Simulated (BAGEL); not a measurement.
**MgSiNH5O (SMILES [NH2][Mg][O][SiH3]): RI-MP2/def2-SVP (density fitting with qzvpp-jkfit)**

Aim: the energy change on altering one bond length of MgSiNH5O at RI-MP2/def2-SVP (density fitting with qzvpp-jkfit), from 2 runs. 

The calculation is run with BAGEL 1.2.2.

5 further runs of the same task are left out: 5 set aside as unsound or not needed. Runs told in other sessions of the task aren't counted.

## 1. The structure to begin with

The species is MgSiNH5O (9 atoms), meant as a singlet with charge 0. As SMILES, `[NH2][Mg][O][SiH3]`. The shape is that of a PBE0-D4/def2-TZVP optimisation.

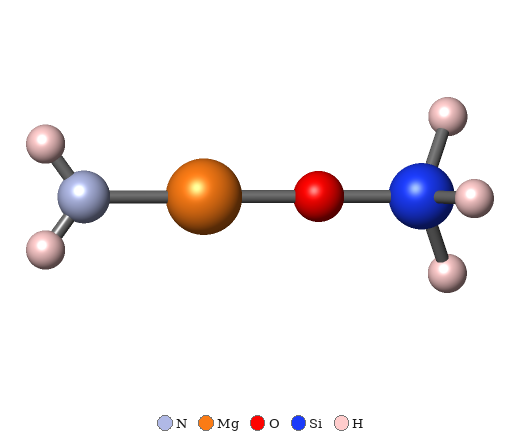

The structure, seen from a chosen angle (nitrogen light blue, magnesium orange, oxygen red, silicon blue, hydrogen pink).

## 2. A single-point energy at RI-MP2/def2-SVP (density fitting with qzvpp-jkfit)

The input, job.json:

```json
{ "bagel": [

{
  "title": "molecule",
  "basis": "svp",
  "df_basis": "qzvpp-jkfit",
  "angstrom": true,
  "geometry": [
    { "atom": "N", "xyz": [      -0.348200,       2.587700,      -1.494000 ] },
    { "atom": "Mg", "xyz": [      -0.122000,       0.973000,      -0.565100 ] },
    { "atom": "O", "xyz": [       0.093400,      -0.570900,       0.323200 ] },
    { "atom": "Si", "xyz": [       0.279200,      -1.956700,       1.121200 ] },
    { "atom": "H", "xyz": [      -0.371300,       3.511700,      -1.090300 ] },
    { "atom": "H", "xyz": [      -0.469200,       2.692900,      -2.489800 ] },
    { "atom": "H", "xyz": [      -0.400400,      -3.086900,       0.420600 ] },
    { "atom": "H", "xyz": [       1.720900,      -2.320400,       1.259300 ] },
    { "atom": "H", "xyz": [      -0.294000,      -1.876500,       2.497800 ] }
  ]
},

{ "title": "hf" },

{ "title": "mp2", "ncore": 8 }

]}
```

On the command line:

```console
$ BAGEL_NUM_THREADS=1 BAGEL job.json > job.out
```

The program printed:

```text
* using 1 threads per process

  ===============================================================
  ===============================================================

  *** Geometry ***

  { "atom" : "N", "xyz" : [     -0.658003,      4.890044,     -2.823251 ] },
  { "atom" : "Mg", "xyz" : [     -0.230547,      1.838704,     -1.067884 ] },
  { "atom" : "O", "xyz" : [      0.176500,     -1.078845,      0.610759 ] },
  { "atom" : "Si", "xyz" : [      0.527612,     -3.697627,      2.118761 ] },
  { "atom" : "H", "xyz" : [     -0.701655,      6.636151,     -2.060368 ] },
  { "atom" : "H", "xyz" : [     -0.886659,      5.088843,     -4.705040 ] },
  { "atom" : "H", "xyz" : [     -0.756646,     -5.833396,      0.794819 ] },
  { "atom" : "H", "xyz" : [      3.252030,     -4.384921,      2.379732 ] },
  { "atom" : "H", "xyz" : [     -0.555579,     -3.546071,      4.720158 ] },

  Number of auxiliary basis functions:      484

  Since a DF basis is specified, we compute 2- and 3-index integrals:
    o Being stored without compression. Storage requirement is 0.031 GB

  Number of basis functions:       89
  Number of electrons      :       46

    * METHOD: MOLECULE                             0.20

  *** RHF ***

  === Nuclear Repulsion ===
   177.1948656045

      * DIIS with orbital gradients will be used.

  === RHF iteration (svp) ===
      0       -620.29829410          0.02338254           0.06
      1       -620.46035952          0.01762473           0.06
      2       -620.60710889          0.00139439           0.06
      3       -620.60854053          0.00071704           0.06
      4       -620.60885408          0.00012901           0.06
      5       -620.60887618          0.00003182           0.06
      6       -620.60887815          0.00000676           0.06
      7       -620.60887823          0.00000150           0.06
      8       -620.60887823          0.00000047           0.06
      9       -620.60887823          0.00000021           0.06
     10       -620.60887823          0.00000006           0.06
     11       -620.60887823          0.00000003           0.06
     12       -620.60887823          0.00000001           0.06
    * SCF iteration converged.

    * Permanent dipole moment:
           (    0.102947,    -0.748014,     0.430545) a.u.

    * METHOD: HF                                   0.90

  *** RHF ***

  === Nuclear Repulsion ===
   177.1948656045

      * DIIS with orbital gradients will be used.

  === RHF iteration (svp) ===
      0       -620.60887823          0.00000000           0.06
    * SCF iteration converged.

    * Permanent dipole moment:
           (    0.102947,    -0.748014,     0.430545) a.u.

  === DF-MP2 calculation ===

    * freezing 8 orbitals
    * 3-index integral transformation done
    * assembly done

      MP2 correlation energy:   -0.4984202946      0.04

      MP2 total energy:       -621.1072985235

    * METHOD: MP2                                  0.17

  ===============================================================
```

It took 1.5 s on 1 thread of AMD EPYC 9B14 (Zen 4), shared host.

## 3. The distorted shape

The input, input.json:

```json
{ "bagel" : [

{
  "title" : "molecule",
  "basis" : "svp",
  "df_basis" : "qzvpp-jkfit",
  "angstrom" : true,
  "geometry" : [
    { "atom" : "N", "xyz" : [   -0.564496,    2.642265,   -1.514719 ] },
    { "atom" : "Mg", "xyz" : [   -0.338296,    1.027565,   -0.585819 ] },
    { "atom" : "O", "xyz" : [   -0.122896,   -0.516335,    0.302481 ] },
    { "atom" : "Si", "xyz" : [    0.062904,   -1.902135,    1.100481 ] },
    { "atom" : "H", "xyz" : [   -0.587596,    3.566265,   -1.111019 ] },
    { "atom" : "H", "xyz" : [   -0.685496,    2.747465,   -2.510519 ] },
    { "atom" : "H", "xyz" : [   -0.616696,   -3.032335,    0.399881 ] },
    { "atom" : "H", "xyz" : [    1.720900,   -2.320400,    1.259300 ] },
    { "atom" : "H", "xyz" : [   -0.510296,   -1.821935,    2.477081 ] }
  ]
},
{
  "title" : "hf"
},
{
  "title" : "mp2",
  "ncore" : 8
}

]}
```

On the command line:

```console
$ BAGEL_NUM_THREADS=1 BAGEL input.json > input.out
```

The program printed:

```text
* using 1 threads per process

  ===============================================================
  ===============================================================

  *** Geometry ***

  { "atom" : "N", "xyz" : [     -1.066743,      4.993157,     -2.862404 ] },
  { "atom" : "Mg", "xyz" : [     -0.639287,      1.941816,     -1.107037 ] },
  { "atom" : "O", "xyz" : [     -0.232240,     -0.975732,      0.571606 ] },
  { "atom" : "Si", "xyz" : [      0.118871,     -3.594514,      2.079608 ] },
  { "atom" : "H", "xyz" : [     -1.110396,      6.739264,     -2.099522 ] },
  { "atom" : "H", "xyz" : [     -1.295400,      5.191956,     -4.744193 ] },
  { "atom" : "H", "xyz" : [     -1.165387,     -5.730283,      0.755666 ] },
  { "atom" : "H", "xyz" : [      3.252030,     -4.384921,      2.379732 ] },
  { "atom" : "H", "xyz" : [     -0.964320,     -3.442958,      4.681005 ] },

  Number of auxiliary basis functions:      484

  Since a DF basis is specified, we compute 2- and 3-index integrals:
    o Being stored without compression. Storage requirement is 0.031 GB

  Number of basis functions:       89
  Number of electrons      :       46

    * METHOD: MOLECULE                             0.20

  *** RHF ***

  === Nuclear Repulsion ===
   176.3367845554

      * DIIS with orbital gradients will be used.

  === RHF iteration (svp) ===
      0       -620.28593064          0.02335641           0.07
      1       -620.44637370          0.01763998           0.06
      2       -620.59379865          0.00138649           0.06
      3       -620.59521409          0.00071606           0.06
      4       -620.59552934          0.00012736           0.06
      5       -620.59555083          0.00003184           0.06
      6       -620.59555281          0.00000679           0.06
      7       -620.59555289          0.00000147           0.06
      8       -620.59555289          0.00000038           0.06
      9       -620.59555289          0.00000018           0.06
     10       -620.59555289          0.00000007           0.06
     11       -620.59555289          0.00000002           0.06
     12       -620.59555289          0.00000001           0.06
    * SCF iteration converged.

    * Permanent dipole moment:
           (    0.302223,    -0.805807,     0.454027) a.u.

    * METHOD: HF                                   0.94

  *** RHF ***

  === Nuclear Repulsion ===
   176.3367845554

      * DIIS with orbital gradients will be used.

  === RHF iteration (svp) ===
      0       -620.59555289          0.00000000           0.06
    * SCF iteration converged.

    * Permanent dipole moment:
           (    0.302223,    -0.805807,     0.454027) a.u.

  === DF-MP2 calculation ===

    * freezing 8 orbitals
    * 3-index integral transformation done
    * assembly done

      MP2 correlation energy:   -0.4988093733      0.04

      MP2 total energy:       -621.0943622666

    * METHOD: MP2                                  0.18

  ===============================================================
```

It took 1.5 s on 1 thread of AMD EPYC 9B14 (Zen 4), shared host.

## 4. Summary of results

Level: RI-MP2/def2-SVP (density fitting with qzvpp-jkfit), 8 core orbitals frozen.

```
                                                          quantity          value
                                         first shape: total energy  -621.10730 Eh
          first shape: correlation energy (8 core orbitals frozen)     -498.4 mEh
                                     distorted shape: total energy  -621.09436 Eh
      distorted shape: correlation energy (8 core orbitals frozen)     -498.8 mEh
energy change with the Si4–H8 bond stretched from 1.493 to 1.717 Å       0.352 eV
```

**Reading.** With the Si4–H8 bond stretched from 1.493 to 1.717 Å the energy rises by 0.35 eV (8.1 kcal/mol). The first shape isn't relaxed at this level, so the change isn't measured from a minimum.
